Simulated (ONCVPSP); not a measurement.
**Pseudopotential generation for Si**

System: silicon (Si, Z = 14), core [Ne], reference valence 3s1.5 3p2.5, valence charge 4.
Method: ONCV potential, PBE, scalar-relativistic, made with ONCVPSP 4.0.1.

Input:
```
# ATOM AND REFERENCE CONFIGURATION
# atsym  z   nc   nv     iexc    psfile
  Si 14.00    3    2        4      upf
#
#   n    l    f
    1    0    2.00
    2    0    2.00
    2    1    6.00
    3    0    1.50
    3    1    2.50
#
# PSEUDOPOTENTIAL AND OPTIMIZATION
# lmax
    2
#
#   l,   rc,      ep,       ncon, nbas, qcut
    0    1.70    0.00    3    6    3.70
    1    2.35    0.00    4    8    3.20
    2    2.05    0.40    5    8    4.00
#
# LOCAL POTENTIAL
# lloc, lpopt,  rc(5),   dvloc0
    4    1    1.10    0.00
#
# VANDERBILT-KLEINMAN-BYLANDER PROJECTORs
# l, nproj, debl
    0    2    3.10
    1    1    3.40
    2    2    1.70
#
# MODEL CORE CHARGE
# icmod, fcfact, rcfact
    0    0.00    0.00
#
# LOG DERIVATIVE ANALYSIS
# epsh1, epsh2, depsh
   -2.00    5.00    0.02
#
# OUTPUT GRID
# rlmax, drl
    6.00    0.01
#
# TEST CONFIGURATIONS
# ncnf
    4
# nvcnf
#   n    l    f
    2
    3    0    2.00
    3    1    2.00
#
    2
    3    0    2.00
    3    1    1.00
#
    2
    3    0    2.00
    3    1    0.00
#
    2
    3    0    1.00
    3    1    2.00
#
```

Launched with:
```bash
oncvpsp.x < Si.dat > Si.out
```

The program's output (extracts):
```
ONCVPSP  (Optimized Norm-Conservinng Vanderbilt PSeudopotential)
scalar-relativistic version 4.0.1

#   n    l    f        energy (Ha)
    1    0    2.00    -6.5663966E+01
    2    0    2.00    -5.1575260E+00
    2    1    6.00    -3.5425229E+00
    3    0    1.50    -4.1154570E-01
    3    1    2.50    -1.6107748E-01

Reference configufation results
  iterations    26
  all-electron total energy (Ha)   -2.89712349D+02

Begin loop to  construct optimized pseudo wave functions
and semi-local pseudopoentials for all angular momenta

   Wellstate for l =  0  n =  5
     eigenvalue =   2.6885
     asymptotic potential =   3.1885
     half-point radius =  3.3319

Calculating optimized projector #   1

 for l=   0

    Fraction of norm inside rc  0.322889
    Optimizing pswf for qcut=   3.71 a_B^-1,  ecut=   6.88 Ha
    Residual kinetic energy error=  1.34D-03 Ha

    Energy error per electron        Cutoff
         Ha          eV             Ha
         0.01000     0.27211        4.60
         0.00100     0.02721        7.50
         0.00010     0.00272       27.08
         0.00001     0.00027       46.36

Calculating optimized projector #   2

 for l=   0

    Fraction of norm inside rc  0.112119
    Optimizing pswf for qcut=   3.71 a_B^-1,  ecut=   6.88 Ha
    Residual kinetic energy error=  3.66D-02 Ha

    Energy error per electron        Cutoff
         Ha          eV             Ha
         0.01000     0.27211        8.29
         0.00100     0.02721       19.20
         0.00010     0.00272       37.22
         0.00001     0.00027       43.93

Calculating optimized projector #   1

 for l=   1

    Fraction of norm inside rc  0.429323
    Optimizing pswf for qcut=   3.20 a_B^-1,  ecut=   5.12 Ha
    Residual kinetic energy error=  2.77D-05 Ha

    Energy error per electron        Cutoff
         Ha          eV             Ha
         0.01000     0.27211        2.12
         0.00100     0.02721        3.16
         0.00010     0.00272        4.12
         0.00001     0.00027       18.67

   Wellstate for l =  2  n =  4
     eigenvalue =   0.4000
     asymptotic potential =   0.9000
     half-point radius =  8.1349

   Wellstate for l =  2  n =  5
     eigenvalue =   2.1000
     asymptotic potential =   2.6000
     half-point radius =  4.2441

Calculating optimized projector #   1

 for l=   2

    Fraction of norm inside rc  0.149617
    Optimizing pswf for qcut=   4.00 a_B^-1,  ecut=   8.00 Ha
    Residual kinetic energy error=  4.20D-03 Ha

    Energy error per electron        Cutoff
         Ha          eV             Ha
         0.01000     0.27211        6.20
         0.00100     0.02721       16.53
         0.00010     0.00272       45.51
         0.00001     0.00027       53.62

Calculating optimized projector #   2

 for l=   2

    Fraction of norm inside rc  0.176801
    Optimizing pswf for qcut=   4.00 a_B^-1,  ecut=   8.00 Ha
    Residual kinetic energy error=  7.66D-02 Ha

    Energy error per electron        Cutoff
         Ha          eV             Ha
         0.01000     0.27211       12.12
         0.00100     0.02721       23.53
         0.00010     0.00272       44.57
         0.00001     0.00027       54.02

Construct Vanderbilt / Kleinmman-Bylander projectors

B matrix Hermiticity error, ll=   0
   1   2   -1.4599E-04

  Orthonormal projector coefficients  6.7163E+00  9.9949E-01

B matrix Hermiticity error, ll=   2
   1   2    3.0116E-05

  Orthonormal projector coefficients -5.6201E+00 -1.4470E+00

Pseudoatom total energy   -3.619358

Diagnostic tests using Vanderbilt-Kleinman-Bylander pseudopotentials
  1 or more projectors used as specified by nproj input data

   l    rcore       rmatch      e in        delta e   norm test  slope test

   0   1.7053175   1.7570946  -0.4115457   0.0000205   1.0000380   0.9980656
   0   1.7053175   1.7570946   2.6884543  -0.0000184   1.0002749   1.0002749

   1   2.3555710   2.4270913  -0.1610775  -0.0000005   1.0000001   1.0000091

   2   2.0527811   2.1151080   0.4000000   0.0000040   1.0000266   1.0000260
   2   2.0527811   2.1151080   2.1000000   0.0000050   1.0001224   1.0001224

 Testing for bound ghosts
   n   l    E NL Schr. Eq   E Basis Diag.   E Cutoff

   1   0       -0.411525       -0.403965     42.89

   2   1       -0.161078       -0.157455     39.86

 Testing for highly-localized positive-energy ghosts
       l    <radius>/rc     E Basis Diag.   E Cutoff

       0        0.921258        4.947451     42.89  WARNING - GHOST(+)

Test configuration 0

   n   l     f        eae           eps        diff
   1   0  2.0000  -65.66396615
   2   0  2.0000   -5.15752595
   2   1  6.0000   -3.54252293
   3   0  1.5000   -0.41154570   -0.41152524    2.05D-05
   3   1  2.5000   -0.16107748   -0.16107794   -4.59D-07

    Total energies and differences
      AE_ref= -2.89712349D+02  AE_tst= -2.89712349D+02  dif=  0.00D+00
      PS_ref= -3.61935812D+00  PS_tst= -3.61935812D+00  dif=  5.33D-15
      PSP excitation error= -5.33D-15

Test configuration 1

   n   l     f        eae           eps        diff
   1   0  2.0000  -65.63199305
   2   0  2.0000   -5.12654738
   2   1  6.0000   -3.51173570
   3   0  2.0000   -0.39736459   -0.39749527   -1.31D-04
   3   1  2.0000   -0.14998149   -0.15001859   -3.71D-05

    Total energies and differences
      AE_ref= -2.89712349D+02  AE_tst= -2.89836820D+02  dif= -1.24D-01
      PS_ref= -3.61935812D+00  PS_tst= -3.74385080D+00  dif= -1.24D-01
      PSP excitation error=  2.19D-05

Test configuration 2

   n   l     f        eae           eps        diff
   1   0  2.0000  -65.98789348
   2   0  2.0000   -5.47570426
   2   1  6.0000   -3.86146401
   3   0  2.0000   -0.69950321   -0.69963523   -1.32D-04
   3   1  1.0000   -0.42834919   -0.42852200   -1.73D-04

    Total energies and differences
      AE_ref= -2.89712349D+02  AE_tst= -2.89552380D+02  dif=  1.60D-01
      PS_ref= -3.61935812D+00  PS_tst= -3.45931099D+00  dif=  1.60D-01
      PSP excitation error= -7.76D-05

Test configuration 3

   n   l     f        eae           eps        diff
   1   0  2.0000  -66.43699071
   2   0  2.0000   -5.90942986
   2   1  6.0000   -4.29635628
   3   0  2.0000   -1.04868596   -1.04885750   -1.72D-04

    Total energies and differences
      AE_ref= -2.89712349D+02  AE_tst= -2.88964655D+02  dif=  7.48D-01
      PS_ref= -3.61935812D+00  PS_tst= -2.87117087D+00  dif=  7.48D-01
      PSP excitation error= -4.92D-04

Test configuration 4

   n   l     f        eae           eps        diff
   1   0  2.0000  -66.04811752
   2   0  2.0000   -5.53439407
   2   1  6.0000   -3.91967389
   3   0  1.0000   -0.72644023   -0.72580591    6.34D-04
   3   1  2.0000   -0.45152759   -0.45133291    1.95D-04

    Total energies and differences
      AE_ref= -2.89712349D+02  AE_tst= -2.89279311D+02  dif=  4.33D-01
      PS_ref= -3.61935812D+00  PS_tst= -3.18647319D+00  dif=  4.33D-01
      PSP excitation error=  1.53D-04
```

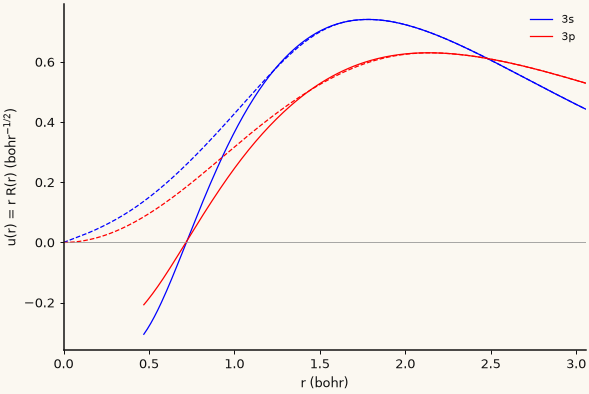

Fig. 1: Pseudo-waves (dashed) against the all-electron radial functions (solid). The innermost oscillations of some all-electron curves aren't drawn. Reference configuration 3s1.5 3p2.5.

- Matching radii: 3s at 1.70 bohr; 3p at 2.35 bohr. The curves merge smoothly, so the plot gives these only roughly.
- Nodes of the pseudo-waves: 3s has no node; 3p has no node.
- Cutoffs needed: 7.5 Ha (loose) and 27 Ha (tight), as the cutoffs at which the residual kinetic energy of the hardest occupied pseudo-wave falls to 1 and 0.1 mHa per electron.

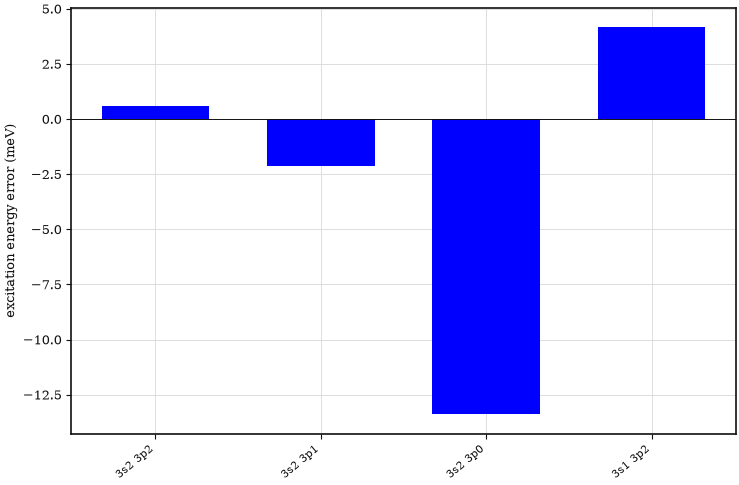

Fig. 2: Errors, all-electron minus pseudo, of the energies of valence configurations relative to the unpolarised reference 3s1.5 3p2.5.

- Worst configuration: 3s2 3p0 (charge +2): the error is -13 meV on an all-electron energy of +20.35 eV relative to the reference, or 0.066 %.
- Errors in meV: 3s2 3p2: +0.6; 3s2 3p1: -2.1; 3s2 3p0: -13; 3s1 3p2: +4.2.

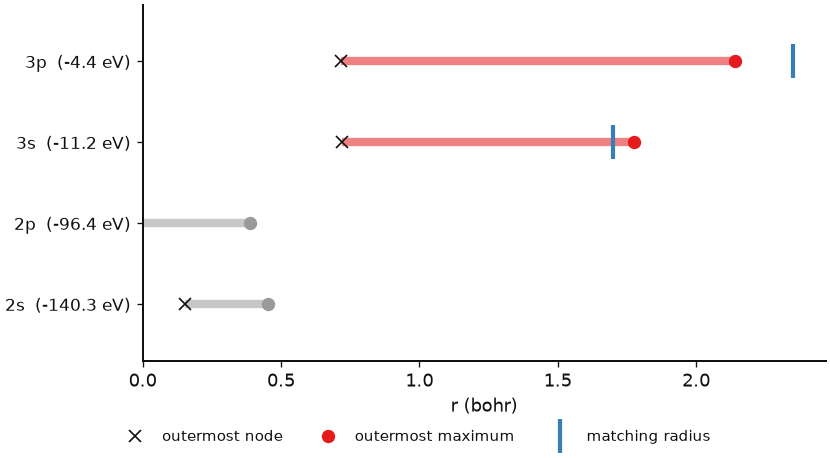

Fig. 3: Outer shells of the all-electron reference atom: each bar runs from the outermost node (or the nucleus) to the outermost maximum of u(r); the tick is the radius chosen for the pseudo-wave. Shells without a tick have no pseudo-wave of their own. Levels, nodes and maxima are from ld1.x, scalar-relativistic.

- Radii against the shells: 3s: 1.70 bohr, between node and maximum; 3p: 2.35 bohr, outside the maximum.

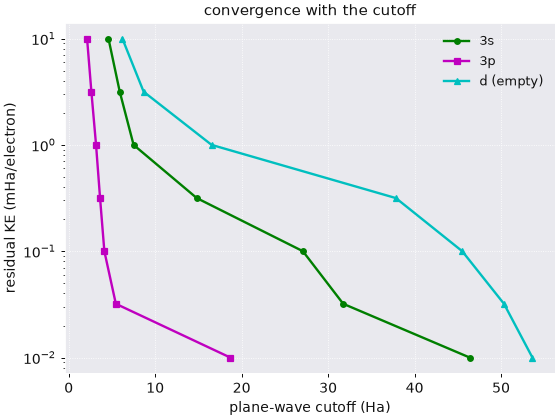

Fig. 4: Residual kinetic energy of the pseudo-waves (the first of each channel, and further valence shells) beyond the plane-wave cutoff, as the generator prints it.

- Cutoffs for 1 mHa per electron: d (empty): 17 Ha; 3s: 7.5 Ha; 3p: 3.2 Ha.
- Hardest wave at 1 mHa per electron: d (empty), with rc = 2.05 bohr and qcut = 4 1/bohr. The optimisation minimises, but can't always remove, the kinetic energy above qcut²/2 = 8.0 Ha, and a larger rc would as a rule soften the wave at some cost in transferability.
- Cutoffs for the occupied states: 7.5 Ha for 1 mHa and 27 Ha for 0.1 mHa per electron. The first is set by 3s.

Results in brief:

- outcome: generated
- cutoffs needed: 7.5 Ha and 27 Ha (the cutoffs at which the residual kinetic energy of the hardest occupied pseudo-wave falls to 1 and 0.1 mHa per electron); the channels without a valence shell are harder: d needs 17 Ha for 1 mHa
- ghost test: no bound ghost flagged; GHOST(+) flagged for s at 134.6 eV
- largest excitation error: -13 meV (all-electron minus pseudo) for 3s2 3p0, out of 4 test configurations
- range over which the phases arctan(r R′/R) at the test radius agree within 0.05 rad (a looser test near the poles than one of phase shifts): s: up to about 4.2 Ha; p: up to about 1.2 Ha; d: over the whole range computed; f: not judged, local potential alone
- hardware: 1 CPU thread, shared host
- wall time: 2.3 s
